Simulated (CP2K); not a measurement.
**CH7NOSi (SMILES OCN[SiH3]) at BLYP-D3(BJ)/DZVP-MOLOPT-SR-GTH (core potential)**

Aim: the vertical singlet–triplet gap of CH7NOSi at BLYP-D3(BJ)/DZVP-MOLOPT-SR-GTH (core potential), from 2 runs. 

The results are computed with CP2K 2026.2.

### 1 The structure to begin with

CH7NOSi: 11 atoms, total charge 0, spin state singlet. SMILES: `OCN[SiH3]`. The coordinates come from a PBE0-D4/def2-TZVP relaxation. This is one conformer, not always the lowest.

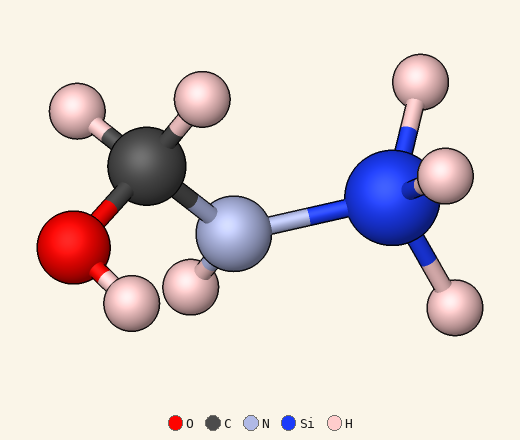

Viewed from a chosen angle; oxygen red, carbon dark grey, nitrogen light blue, silicon blue, hydrogen pink.

### 2 A single-point energy at BLYP-D3(BJ)/DZVP-MOLOPT-SR-GTH (core potential)

File job.inp:

```
&GLOBAL
 PROJECT job
 RUN_TYPE ENERGY
 PRINT_LEVEL MEDIUM
&END GLOBAL

&FORCE_EVAL
 METHOD QUICKSTEP
 &DFT
  BASIS_SET_FILE_NAME BASIS_MOLOPT
  POTENTIAL_FILE_NAME GTH_POTENTIALS
  CHARGE 0
  MULTIPLICITY 1
  &QS
   METHOD GPW
   EPS_DEFAULT 1.0E-10
  &END QS
  &MGRID
   CUTOFF 400
   REL_CUTOFF 50
   NGRIDS 4
  &END MGRID
  &POISSON
   PERIODIC NONE
   POISSON_SOLVER MULTIPOLE
  &END POISSON
  &SCF
   SCF_GUESS ATOMIC
   EPS_SCF 1.0E-06
   MAX_SCF 80
   ADDED_MOS 3
   &DIAGONALIZATION
    ALGORITHM STANDARD
   &END DIAGONALIZATION
   &MIXING
    METHOD BROYDEN_MIXING
    ALPHA 0.3
    NBUFFER 8
   &END MIXING
  &END SCF
  &XC
   &XC_FUNCTIONAL BLYP
   &END XC_FUNCTIONAL
   &VDW_POTENTIAL
    POTENTIAL_TYPE PAIR_POTENTIAL
    &PAIR_POTENTIAL
     TYPE DFTD3(BJ)
     PARAMETER_FILE_NAME dftd3.dat
     REFERENCE_FUNCTIONAL BLYP
     R_CUTOFF 15
    &END PAIR_POTENTIAL
   &END VDW_POTENTIAL
  &END XC
  &PRINT
   &MOMENTS
    PERIODIC F
    REFERENCE COM
    MAX_MOMENT 1
   &END MOMENTS
   &MO ON
    ENERGIES T
    OCCUPATION_NUMBERS T
    NDIGITS 6
    &EACH
     QS_SCF 0
    &END EACH
    ADD_LAST NUMERIC
   &END MO
   &HIRSHFELD OFF
   &END HIRSHFELD
  &END PRINT
 &END DFT
 &SUBSYS
  &CELL
   ABC [angstrom] 10.9 11.5 10.4
   PERIODIC NONE
  &END CELL
  &COORD
   O      4.240150     8.020050     4.371400
   C      5.438350     7.409350     4.779200
   N      5.469650     6.007250     4.487600
   Si     5.920650     4.785650     5.611000
   H      3.517450     7.502650     4.740500
   H      6.225050     7.964650     4.258500
   H      5.598950     7.532150     5.860200
   H      5.481350     5.801050     3.500100
   H      5.235450     5.071050     6.899900
   H      7.382550     4.696050     5.897900
   H      5.485250     3.479950     5.052500
  &END COORD
  &KIND O
   BASIS_SET DZVP-MOLOPT-SR-GTH-q6
   POTENTIAL GTH-BLYP-q6
  &END KIND
  &KIND C
   BASIS_SET DZVP-MOLOPT-SR-GTH-q4
   POTENTIAL GTH-BLYP-q4
  &END KIND
  &KIND N
   BASIS_SET DZVP-MOLOPT-SR-GTH-q5
   POTENTIAL GTH-BLYP-q5
  &END KIND
  &KIND Si
   BASIS_SET DZVP-MOLOPT-SR-GTH-q4
   POTENTIAL GTH-BLYP-q4
  &END KIND
  &KIND H
   BASIS_SET DZVP-MOLOPT-SR-GTH-q1
   POTENTIAL GTH-BLYP-q1
  &END KIND
 &END SUBSYS
&END FORCE_EVAL
```

The run is started by

```sh
OMP_NUM_THREADS=1 cp2k.psmp -i job.inp -o job.out
```

What it wrote:

```text
CP2K| version string:                                       CP2K version 2026.2
[...]
 GLOBAL| Method name                                                        CP2K
[...]
 GLOBAL| Run type                                                         ENERGY
[...]
 DFT| Spin restricted Kohn-Sham (RKS) calculation                            RKS
 DFT| Multiplicity                                                             1
[...]
 DFT| Charge                                                                   0
[...]
 FUNCTIONAL| BECKE88:
 FUNCTIONAL| LYP:
[...]
 QS| Method:                                                                 GPW
[...]
 QS| Density cutoff [a.u.]:                                                200.0
[...]
 QS| Relative density cutoff [a.u.]:                                        25.0
[...]
                             - Atoms:                                         11
[...]
                             - Spherical basis functions:                     87
[...]
 Number of electrons:                                                         26
[...]
     1 NoMix/Diag. 0.30E+00    1.2     1.17514708       -38.7801351208 -3.88E+01
[...]
    18 Broy./Diag. 0.30E+00    1.7     0.00000076       -39.6655025158  1.96E-05
  *** SCF run converged in    18 steps ***
[...]
  Overlap energy of the core charge distribution:               0.00000066281836
  Self energy of the core charge distribution:               -100.13337188107484
  Core Hamiltonian energy:                                     29.48000970308788
  Hartree energy:                                              42.49557735066160
  Exchange-correlation energy:                                -11.49225111135646
  Dispersion energy:                                           -0.01546723997090
  Total energy:                                               -39.66550251583435
[...]
                     Mulliken Population Analysis
 #  Atom  Element  Kind  Atomic population                           Net charge
       1     O        1          6.236406                             -0.236406
       2     C        2          4.051810                             -0.051810
       3     N        3          5.192031                             -0.192031
       4     Si       4          4.023436                             -0.023436
       5     H        5          0.858353                              0.141647
       6     H        5          0.921157                              0.078843
       7     H        5          0.929762                              0.070238
       8     H        5          0.884613                              0.115387
       9     H        5          0.968196                              0.031804
      10     H        5          0.967790                              0.032210
      11     H        5          0.966446                              0.033554
 # Total charge                             26.000000                 -0.000000
[...]
  Dipole moment [Debye]
    X=  0.2225257E+00 Y= -0.8244852E+00 Z=  0.7985743E-01  Total=      0.8577125
 ENERGY| Total FORCE_EVAL ( QS ) energy [hartree]            -39.665502515834355
[...]
```

Wall time 30 s (1 thread of Arm Neoverse V2, shared host); peak memory 1.8 GiB.

### 3 The triplet at the same level

File mol.inp:

```
&GLOBAL
   PROJECT mol
   RUN_TYPE ENERGY
   PRINT_LEVEL MEDIUM
&END GLOBAL

&FORCE_EVAL
   METHOD QUICKSTEP
   &DFT
      BASIS_SET_FILE_NAME BASIS_MOLOPT
      POTENTIAL_FILE_NAME GTH_POTENTIALS
      MULTIPLICITY 3
      UKS T
      &QS
         METHOD GPW
         EPS_DEFAULT 1.0E-10
      &END QS
      ! plane-wave cutoff in Ry
      &MGRID
         CUTOFF 400
         REL_CUTOFF 50
         NGRIDS 4
      &END MGRID
      ! no periodic images
      &POISSON
         PERIODIC NONE
         POISSON_SOLVER MULTIPOLE
      &END POISSON
      ! SCF settings
      &SCF
         SCF_GUESS ATOMIC
         EPS_SCF 1.0E-05
         MAX_SCF 40
         &OT
            MINIMIZER DIIS
            PRECONDITIONER FULL_ALL
         &END OT
         &OUTER_SCF
            EPS_SCF 1.0E-05
            MAX_SCF 2
         &END OUTER_SCF
      &END SCF
      ! functional
      &XC
         &XC_FUNCTIONAL BLYP
         &END XC_FUNCTIONAL
         &VDW_POTENTIAL
            POTENTIAL_TYPE PAIR_POTENTIAL
            &PAIR_POTENTIAL
               TYPE DFTD3(BJ)
               PARAMETER_FILE_NAME dftd3.dat
               REFERENCE_FUNCTIONAL BLYP
               R_CUTOFF 15
            &END PAIR_POTENTIAL
         &END VDW_POTENTIAL
      &END XC
      ! extra output
      &PRINT
         &MOMENTS
            PERIODIC F
            REFERENCE COM
            MAX_MOMENT 1
         &END MOMENTS
         &MO_CUBES
            NLUMO 2
            NHOMO -1
            WRITE_CUBE F
         &END MO_CUBES
         &HIRSHFELD OFF
         &END HIRSHFELD
      &END PRINT
   &END DFT
   &SUBSYS
      &CELL
         ABC 10.9 11.5 10.4
         PERIODIC NONE
      &END CELL
      &COORD
         O      4.240150     8.020050     4.371400
         C      5.438350     7.409350     4.779200
         N      5.469650     6.007250     4.487600
         Si     5.920650     4.785650     5.611000
         H      3.517450     7.502650     4.740500
         H      6.225050     7.964650     4.258500
         H      5.598950     7.532150     5.860200
         H      5.481350     5.801050     3.500100
         H      5.235450     5.071050     6.899900
         H      7.382550     4.696050     5.897900
         H      5.485250     3.479950     5.052500
      &END COORD
      &KIND O
         BASIS_SET DZVP-MOLOPT-SR-GTH-q6
         POTENTIAL GTH-BLYP-q6
      &END KIND
      &KIND C
         BASIS_SET DZVP-MOLOPT-SR-GTH-q4
         POTENTIAL GTH-BLYP-q4
      &END KIND
      &KIND N
         BASIS_SET DZVP-MOLOPT-SR-GTH-q5
         POTENTIAL GTH-BLYP-q5
      &END KIND
      &KIND Si
         BASIS_SET DZVP-MOLOPT-SR-GTH-q4
         POTENTIAL GTH-BLYP-q4
      &END KIND
      &KIND H
         BASIS_SET DZVP-MOLOPT-SR-GTH-q1
         POTENTIAL GTH-BLYP-q1
      &END KIND
   &END SUBSYS
&END FORCE_EVAL
```

The run is started by

```sh
OMP_NUM_THREADS=1 cp2k.psmp -i mol.inp > mol.out 2>&1
```

What it wrote:

```text
CP2K| version string:                                       CP2K version 2026.2
[...]
 GLOBAL| Method name                                                        CP2K
[...]
 GLOBAL| Run type                                                         ENERGY
[...]
 DFT| Spin unrestricted (spin-polarized) Kohn-Sham calculation               UKS
 DFT| Multiplicity                                                             3
[...]
 DFT| Charge                                                                   0
[...]
 FUNCTIONAL| BECKE88:
 FUNCTIONAL| LYP:
[...]
 QS| Method:                                                                 GPW
[...]
 QS| Density cutoff [a.u.]:                                                200.0
[...]
 QS| Relative density cutoff [a.u.]:                                        25.0
[...]
                             - Atoms:                                         11
[...]
                             - Spherical basis functions:                     87
[...]
 Number of electrons:                                                         14
[...]
     1 OT DIIS     0.15E+00    2.3     0.08492595       -37.2174969373 -3.72E+01
[...]
    29 OT DIIS     0.15E+00    2.6     0.00000957       -39.4425813539 -2.04E-07
  *** SCF run converged in    29 steps ***
[...]
  Overlap energy of the core charge distribution:               0.00000066281836
  Self energy of the core charge distribution:               -100.13337188107484
  Core Hamiltonian energy:                                     29.50821901772115
  Hartree energy:                                              42.60649195683257
  Exchange-correlation energy:                                -11.40845387021460
  Dispersion energy:                                           -0.01546723997090
  Total energy:                                               -39.44258135388827
[...]
                     Mulliken Population Analysis
 #  Atom  Element  Kind  Atomic population (alpha,beta) Net charge  Spin moment
       1     O        1         3.138543     3.055723    -0.194266     0.082821
       2     C        2         2.022191     2.001162    -0.023353     0.021030
       3     N        3         2.766681     2.136419     0.096899     0.630262
       4     Si       4         2.660484     1.789537    -0.450021     0.870947
       5     H        5         0.425347     0.425381     0.149273    -0.000034
       6     H        5         0.477053     0.433766     0.089181     0.043287
       7     H        5         0.470924     0.452150     0.076927     0.018774
       8     H        5         0.452898     0.417997     0.129105     0.034901
       9     H        5         0.513407     0.448802     0.037790     0.064605
      10     H        5         0.570181     0.376108     0.053711     0.194073
      11     H        5         0.502290     0.462955     0.034755     0.039335
 # Total charge and spin       14.000000    12.000000     0.000000     2.000000
[...]
  Dipole moment [Debye]
    X= -0.7513591E+00 Y=  0.2643293E+01 Z= -0.1788588E+01  Total=      3.2788083
[...]
 HOMO - LUMO gap [eV] :    1.317049
 ENERGY| Total FORCE_EVAL ( QS ) energy [hartree]            -39.442581353888265
[...]
```

It took 81 s on 1 thread of Arm Neoverse V2, shared host; peak memory 1.3 GiB.

### 4 Summary of results

At BLYP-D3(BJ)/DZVP-MOLOPT-SR-GTH (core potential):

```
                                        quantity          value
                           singlet: total energy   -39.66550 Eh
                          singlet: dipole moment         0.86 D
                            singlet: HOMO energy       -5.68 eV
                            singlet: LUMO energy        0.24 eV
                          singlet: HOMO–LUMO gap        5.92 eV
                      singlet: dispersion energy  -40.61 kJ/mol
                           triplet: total energy   -39.44258 Eh
                          triplet: dipole moment         3.28 D
     triplet: HOMO energy (highest over α and β)       -0.15 eV
                      triplet: dispersion energy  -40.61 kJ/mol
                                   triplet: ⟨S²⟩          2.005
vertical energy of the triplet above the singlet       6.066 eV
```

At this shape the triplet lies 6.07 eV (140 kcal/mol) above the singlet.
